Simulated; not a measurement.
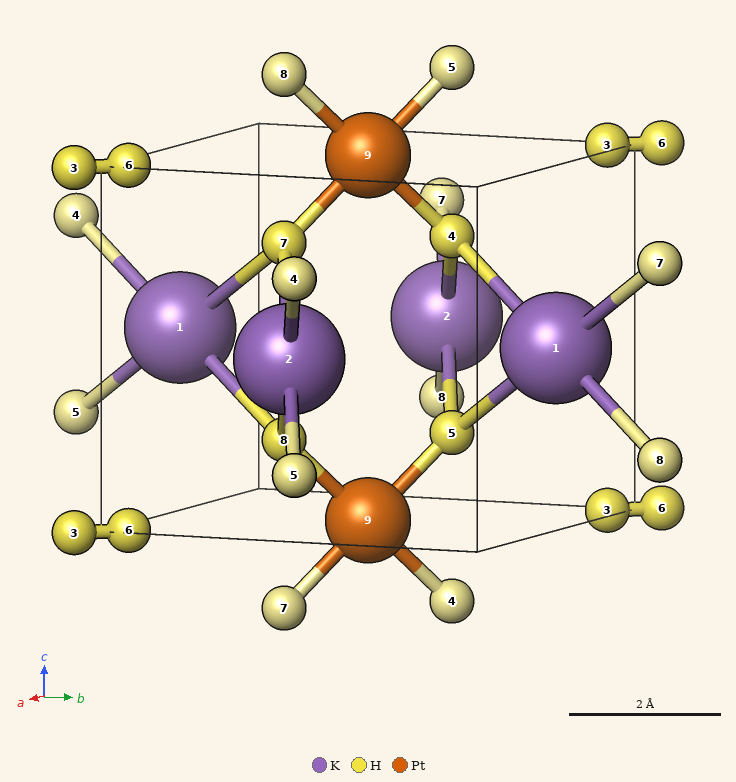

Figure 1. The starting structure (ball-and-stick view of the cell of the calculation, seen slightly off an axis; neighbours outside the cell are drawn fainter; atoms are numbered from 1 in the order of the input). An atom can appear more than once, as a periodic image.

## Geometry relaxation, with input and output: K2PtH6 (part 1 of 2)

The run: geometry relaxation of K2PtH6 (9 atoms in the cell). Method and program: DFT, r2SCAN+rVV10, plane waves, PAW, no spin polarisation.

The structure was built on a prototype by a generator; it need not be a known phase. The geometry comes from this level: PBEsol. Figures and captions count atoms from 1; the log counts them from 0 in places.

Input:
```yaml
crystal:
  lattice:
    - [4.0755193679, -3.7872927748, 0.0]
    - [4.0755193679, 3.7872927748, 0.0]
    - [0.0, 0.0, 4.8777664775]
  atoms:
    - { symbol: K, position: [0.5, 0.0, 0.4999991865] }
    - { symbol: K, position: [0.0, 0.5, 0.5000008135] }
    - { symbol: H, position: [0.0510206034, 0.9489793966, 0.0] }
    - { symbol: H, position: [0.3426480734, 0.6573493802, 0.7693369452] }
    - { symbol: H, position: [0.3426506198, 0.6573519266, 0.2306630548] }
    - { symbol: H, position: [0.9489793966, 0.0510206034, 0.0] }
    - { symbol: H, position: [0.6573519266, 0.3426506198, 0.7693369452] }
    - { symbol: H, position: [0.6573493802, 0.3426480734, 0.2306630548] }
    - { symbol: Pt, position: [0.5, 0.5, 0.0] }
kpoints:
  mp_grid: { grid: [4, 4, 6] }
hamiltonian:
  xc: r2scan
  dispersion: rvv10
scf:
  occupations: { method: fermi_dirac, width: 0.03 }
relax:
  f_tol: 0.01
  cell: {}
  max_steps: 120
```

Launched with:
```bash
dft run input.yaml --threads 4 --pin off --max-ram 4608MiB --backend cpu --events-out ev --progress --plain --runs-dir out
```

The program's output:
```
Warning: the atoms were moved onto the symmetric positions of the space group found under crystal.symmetry.tolerance 1.0e-5 (fractional; no operation is sought that the atoms, as they stand in a round, miss by more than twice it, and no atom is moved by as much as it), and the run uses the moved positions. Before a round's move an operation carried an atom to 2.08e-5 Å from where it should land, the largest such distance. Atom 3 (counting from 0) moved farthest, by 1.04e-5 Å; the longest move in fractions of the cell, of whichever atom, is 0.18 of the tolerance, in 1 round. To run the atoms as typed, lower crystal.symmetry.tolerance until the operations that they miss are no longer found, or set crystal.symmetry.detect: false (a key that needs symmetry detection or time reversal refuses this as the deck is read). The positions used, in the order of the run's atom list: position: [0.5, 0.0, 0.5]; position: [0.0, 0.5, 0.5]; position: [0.0510206034, 0.9489793966, 0.0]; position: [0.3426493466, 0.6573506534, 0.7693369452]; position: [0.3426493466, 0.6573506534, 0.2306630548]; position: [0.9489793966, 0.0510206034, 0.0]; position: [0.6573506534, 0.3426493466, 0.7693369452]; position: [0.6573506534, 0.3426493466, 0.2306630548]; position: [0.5, 0.5, 0.0];
Engine: dft, aarch64-unknown-linux-gnu
Pseudopotentials: kind: paw
Pseudopotential: K, paw, valence charge 9, recommended cutoff 500 eV (meta_gga), K.paw
Pseudopotential: H, paw, valence charge 1, recommended cutoff 500 eV (meta_gga), H.paw
Pseudopotential: Pt, paw, valence charge 18, recommended cutoff 500 eV (meta_gga), Pt.paw
Functional definition: r2SCAN+rVV10
  parameter k0 = 0.174
  parameter k1 = 0.065
  parameter a1 = 4.9479
  exchange = r2scan_x(k0 = k0, k1 = k1, a1 = a1)
  correlation = r2scan_c + rvv10(11.95, 0.0093)
Crystal: 9 atoms, lattice volume = 150.578 Å³
Basis set: ecut = 500 eV, 3839 PW (Γ), exchange–correlation on 192×192×160 points (64 copies of the dense FFT grid, shifted against one another)
Bands: 30, of which v1, the nominal top of the filled ones, is band 21 counted from 1 (20 counted from 0)
Symmetry: 8 space group operations
Space group: Cmmm (ITA 65), of the structure as read, at distance tolerance 5.3e-5 Å
k-points: 28 of 96
Non-local potential: K, projectors of the file, l = 0: 3, l = 1: 2, l = 2: 2
Non-local potential: H, projectors of the file, l = 0: 2, l = 1: 1
Non-local potential: Pt, projectors of the file, l = 0: 3, l = 1: 2, l = 2: 2, l = 3: 1
PAW form: soft (Blöchl's): semilocal exchange-correlation on the pseudo side does not see the compensation charge
rVV10 density: all electrons in the spheres
PAW frozen core: K, regenerated for the run's functional (the file was generated under x = pbe(κ = 0.804, μ = 0.2195149727645171), c = pbe(β = 0.06672455060314922))
PAW frozen core: Pt, regenerated for the run's functional (the file was generated under x = pbe(κ = 0.804, μ = 0.2195149727645171), c = pbe(β = 0.06672455060314922))
PAW one-centre angular grid: K, 302 points (default); XC on 160 Gauss nodes
PAW one-centre angular grid: H, 302 points (default); XC on 160 Gauss nodes
PAW one-centre angular grid: Pt, 590 points (default); XC on 160 Gauss nodes
Initial density: superposition of atomic densities (neutral atoms: chi_scale 0, normalization atom), corrected by the library's trained network
Initial wavefunctions: pseudopotential atomic-orbital guess
Functional: x = r2scan, c = r2scan + rvv10(b = 11.95, C = 0.0093); τ floored in thin density (d = 2e-4 eV/Å³)
SCF iter   1: F=—  HF=-15714.918156 eV  |F-HF|=—  |Δ(HF+E_count)|=         —  Δρ=7.62e-3  dr2=1.64e-1  dr2_τ=8.86e-2  ethr=1.77e-3  ⟨swp⟩=6.6  Hψ=4031  notcnv=0  defer=11
preconditioner: auto → Resta (q_TF=auto, 2.205 Å⁻¹)  ε∞=2.6  [insulator: Δε(μ)=2.397 eV  Ē_g=12.946 eV  σ=0.030 eV  W_gap=1.00  n_scr=26 (ndim 8)  ℏωp=16.6 eV  f_vac=0.180  D(μ)=0.00/eV (n_scr^D=0)  ε∞_Penn≈2.6]
SCF iter   2: F=—  HF=-15714.818940 eV  |F-HF|=—  |Δ(HF+E_count)|=   9.92e-2  Δρ=3.76e-3  dr2=2.21e-2  dr2_τ=1.00e-2  ethr=3.90e-4  ⟨swp⟩=3.0  Hψ=1540  notcnv=0  defer=87
SCF iter   3: F=—  HF=-15714.815467 eV  |F-HF|=—  |Δ(HF+E_count)|=   3.47e-3  Δρ=1.59e-3  dr2=5.49e-3  dr2_τ=1.05e-4  ethr=5.27e-5  ⟨swp⟩=2.0  Hψ=1120  notcnv=0  defer=59
automatic band count: iteration 3 solves 29 bands in place of 30: the levels show a gap, and the empty bands left out lie too high to hold charge; the band table lists the bands solved (type scf.n_extra_bands for more)
SCF iter   4: F=—  HF=-15714.814387 eV  |F-HF|=—  |Δ(HF+E_count)|=   1.08e-3  Δρ=3.65e-4  dr2=3.13e-4  dr2_τ=1.77e-5  ethr=1.31e-5  ⟨swp⟩=2.0  Hψ=1170  notcnv=0  defer=59
SCF iter   5: F=—  HF=-15714.814539 eV  |F-HF|=—  |Δ(HF+E_count)|=   1.51e-4  Δρ=7.63e-5  dr2=2.07e-5  dr2_τ=9.61e-7  ethr=7.46e-7  ⟨swp⟩=2.0  Hψ=1425  notcnv=0  defer=60
SCF iter   6: F=—  HF=-15714.814488 eV  |F-HF|=—  |Δ(HF+E_count)|=   5.02e-5  Δρ=2.17e-5  dr2=1.08e-6  dr2_τ=4.43e-8  ethr=4.93e-8  ⟨swp⟩=2.0  Hψ=1104  notcnv=0  defer=35
automatic band count: iteration 6 solves 28 bands in place of 29: the levels show a gap, and the empty bands left out lie too high to hold charge; the band table lists the bands solved (type scf.n_extra_bands for more)
SCF iter   7: F=-15714.814490 eV  HF=-15714.814490 eV  |F-HF|=3.82e-8  |Δ(HF+E_count)|=   1.36e-6  Δρ=4.01e-6  dr2=2.97e-8  dr2_τ=3.20e-9  ethr=2.38e-10  ⟨swp⟩=5.0  Hψ=2687  notcnv=0
SCF 1 converged in 7 iterations: F = -15714.814490 eV  dr2 = 2.97e-8
  greatest PAW one-centre occupation: 1.000 electrons in one spin orbital (limit 2), on the Pt atom at site 8 (counted from 0), in its partial waves of l = 0
relax step   1: F+E_penalty+E_count = -15714.81448975 eV  Δ(F+E_penalty+E_count) = +0.000e0 eV  max|allowed force component| = 5.531e-1 eV/Å  Δτ_max = 0.0000 Å  P = -0.378 GPa  Ω = 150.578 Å³  (7 SCF iters, dr2 threshold 1.00e-7 eV, accepted)
Crystal: 9 atoms, lattice volume = 150.274 Å³
Basis set: ecut = 500 eV, 3835 PW (Γ), exchange–correlation on 192×192×160 points (64 copies of the dense FFT grid, shifted against one another)
rVV10 density: all electrons in the spheres
Initial density: handed on by an earlier stage of this run
Initial wavefunctions: those handed on with the density
iter 1 solved again at ethr=4.17e-6 eV; its pass at ethr=3.10e-3 eV (dr2=1.75e-3 eV) is discarded
SCF iter   1: F=—  HF=-15714.819348 eV  |F-HF|=—  |Δ(HF+E_count)|=         —  Δρ=1.40e-3  dr2=1.77e-3  dr2_τ=2.24e-3  ethr=4.17e-6  ⟨swp⟩=2.0  Hψ=4248  notcnv=0
automatic band count: iteration 1 solves 25 bands in place of 30: the levels show a gap, and the empty bands left out lie too high to hold charge; the band table lists the bands solved (type scf.n_extra_bands for more)
preconditioner: auto → Resta (q_TF=auto, 2.206 Å⁻¹)  ε∞=3.1  [insulator: Δε(μ)=2.360 eV  Ē_g=11.501 eV  σ=0.030 eV  W_gap=1.00  n_scr=26 (ndim 8)  ℏωp=16.6 eV  f_vac=0.176  D(μ)=0.00/eV (n_scr^D=0)  ε∞_Penn≈3.1]
SCF iter   2: F=—  HF=-15714.821327 eV  |F-HF|=—  |Δ(HF+E_count)|=   1.98e-3  Δρ=7.11e-4  dr2=4.46e-4  dr2_τ=2.88e-5  ethr=4.17e-6  ⟨swp⟩=2.0  Hψ=1065  notcnv=0
SCF iter   3: F=—  HF=-15714.821168 eV  |F-HF|=—  |Δ(HF+E_count)|=   1.60e-4  Δρ=1.24e-4  dr2=3.85e-5  dr2_τ=8.44e-6  ethr=1.06e-6  ⟨swp⟩=2.0  Hψ=903  notcnv=0
SCF iter   4: F=—  HF=-15714.821163 eV  |F-HF|=—  |Δ(HF+E_count)|=   4.64e-6  Δρ=3.34e-5  dr2=1.77e-6  dr2_τ=2.14e-7  ethr=9.18e-8  ⟨swp⟩=2.0  Hψ=924  notcnv=0
SCF iter   5: F=-15714.821164 eV  HF=-15714.821164 eV  |F-HF|=2.65e-7  |Δ(HF+E_count)|=   1.35e-6  Δρ=1.39e-5  dr2=4.26e-7  dr2_τ=2.47e-8  ethr=2.14e-9  ⟨swp⟩=4.0  Hψ=2337  notcnv=0
SCF 2 converged in 5 iterations: F = -15714.821164 eV  dr2 = 4.26e-7
relax step   2: F+E_penalty+E_count = -15714.82116448 eV  Δ(F+E_penalty+E_count) = -6.675e-3 eV  max|allowed force component| = 2.677e-2 eV/Å  Δτ_max = 0.0102 Å  P = +0.043 GPa  Ω = 150.274 Å³  energy of the carried Pulay correction = +5.961e-5 eV  (5 SCF iters, dr2 threshold 9.00e-7 eV, accepted)
Crystal: 9 atoms, lattice volume = 150.061 Å³
rVV10 density: all electrons in the spheres
iter 1 solved again at ethr=3.60e-7 eV; its pass at ethr=3.10e-3 eV (dr2=1.51e-4 eV) is discarded
SCF iter   1: F=—  HF=-15714.821372 eV  |F-HF|=—  |Δ(HF+E_count)|=         —  Δρ=2.91e-4  dr2=1.78e-4  dr2_τ=8.01e-5  ethr=3.60e-7  ⟨swp⟩=2.2  Hψ=3557  notcnv=0
automatic band count: iteration 1 solves 25 bands in place of 30: the levels show a gap, and the empty bands left out lie too high to hold charge; the band table lists the bands solved (type scf.n_extra_bands for more)
preconditioner: auto → Resta (q_TF=auto, 2.207 Å⁻¹)  ε∞=3.1  [insulator: Δε(μ)=2.347 eV  Ē_g=11.488 eV  σ=0.030 eV  W_gap=1.00  n_scr=26 (ndim 8)  ℏωp=16.6 eV  f_vac=0.176  D(μ)=0.00/eV (n_scr^D=0)  ε∞_Penn≈3.1]
SCF iter   2: F=—  HF=-15714.821479 eV  |F-HF|=—  |Δ(HF+E_count)|=   1.07e-4  Δρ=1.42e-4  dr2=2.05e-5  dr2_τ=8.97e-6  ethr=3.60e-7  ⟨swp⟩=2.0  Hψ=1204  notcnv=0
SCF iter   3: F=—  HF=-15714.821392 eV  |F-HF|=—  |Δ(HF+E_count)|=   8.72e-5  Δρ=6.55e-5  dr2=5.40e-6  dr2_τ=4.39e-7  ethr=4.89e-8  ⟨swp⟩=2.0  Hψ=894  notcnv=0
SCF iter   4: F=—  HF=-15714.821392 eV  |F-HF|=—  |Δ(HF+E_count)|=   1.03e-7  Δρ=1.51e-5  dr2=3.38e-7  dr2_τ=9.99e-9  ethr=1.29e-8  ⟨swp⟩=2.0  Hψ=843  notcnv=0
SCF iter   5: F=-15714.821392 eV  HF=-15714.821392 eV  |F-HF|=1.53e-8  |Δ(HF+E_count)|=   1.46e-7  Δρ=2.94e-6  dr2=2.06e-8  dr2_τ=1.11e-9  ethr=1.07e-10  ⟨swp⟩=4.9  Hψ=2496  notcnv=0
SCF 3 converged in 5 iterations: F = -15714.821392 eV  dr2 = 2.06e-8
relax step   3: F+E_penalty+E_count = -15714.82139231 eV  Δ(F+E_penalty+E_count) = -2.278e-4 eV  max|allowed force component| = 5.127e-3 eV/Å  Δτ_max = 0.0025 Å  P = +0.003 GPa  Ω = 150.061 Å³  energy of the carried Pulay correction = +1.014e-4 eV  (5 SCF iters, dr2 threshold 4.48e-8 eV, accepted)
rVV10 density: all electrons in the spheres
Initial wavefunctions: pseudopotential atomic-orbital guess (no wavefunctions were taken with the density)
iter 1 solved again at ethr=1.03e-7 eV; its pass at ethr=3.10e-3 eV (dr2=4.34e-5 eV) is discarded
SCF iter   1: F=—  HF=-15714.821376 eV  |F-HF|=—  |Δ(HF+E_count)|=         —  Δρ=1.19e-5  dr2=3.80e-8  dr2_τ=1.26e-7  ethr=1.03e-7  ⟨swp⟩=3.6  Hψ=6465  notcnv=0
preconditioner: auto → Resta (q_TF=auto, 2.207 Å⁻¹)  ε∞=2.7  [insulator: Δε(μ)=2.351 eV  Ē_g=12.905 eV  σ=0.030 eV  W_gap=1.00  n_scr=26 (ndim 8)  ℏωp=16.6 eV  f_vac=0.176  D(μ)=0.00/eV (n_scr^D=0)  ε∞_Penn≈2.7]
SCF iter   2: F=—  HF=-15714.821298 eV  |F-HF|=—  |Δ(HF+E_count)|=   7.77e-5  Δρ=6.14e-6  dr2=1.23e-8  dr2_τ=1.62e-8  ethr=9.04e-11  ⟨swp⟩=2.4  Hψ=1445  notcnv=0
SCF iter   3: F=—  HF=-15714.821299 eV  |F-HF|=—  |Δ(HF+E_count)|=   1.25e-7  Δρ=7.68e-7  dr2=1.81e-9  dr2_τ=3.23e-10  ethr=2.93e-11  ⟨swp⟩=2.0  Hψ=1260  notcnv=0
SCF iter   4: F=—  HF=-15714.821299 eV  |F-HF|=—  |Δ(HF+E_count)|=  7.59e-10  Δρ=4.71e-7  dr2=3.82e-10  dr2_τ=8.77e-11  ethr=4.32e-12  ⟨swp⟩=2.0  Hψ=1092  notcnv=0
SCF iter   5: F=-15714.821299 eV  HF=-15714.821299 eV  |F-HF|=6.91e-11  |Δ(HF+E_count)|=  4.64e-10  Δρ=1.88e-7  dr2=5.88e-11  dr2_τ=1.45e-11  ethr=1.00e-12  ⟨swp⟩=5.0  Hψ=2836  notcnv=0
SCF 4 converged in 5 iterations: F = -15714.821299 eV  dr2 = 5.88e-11
relax step   4: F+E_penalty+E_count = -15714.82129861 eV  Δ(F+E_penalty+E_count) = +9.370e-5 eV  max|allowed force component| = 5.081e-3 eV/Å  Δτ_max = 0.0000 Å  P = +0.003 GPa  Ω = 150.061 Å³  stress off target by 4.04e-3 GPa  SCF on the basis re-selected at this cell (its energy is not comparable with the rows above)  (5 SCF iters)
```

Time and hardware: the r2SCAN+rVV10 relaxation behind this (9 atoms in its input) took 26 s on 4 threads of Arm Neoverse V1, with a peak memory of 0.94 GiB. The host was shared, so the time is rough. The program was a development build.
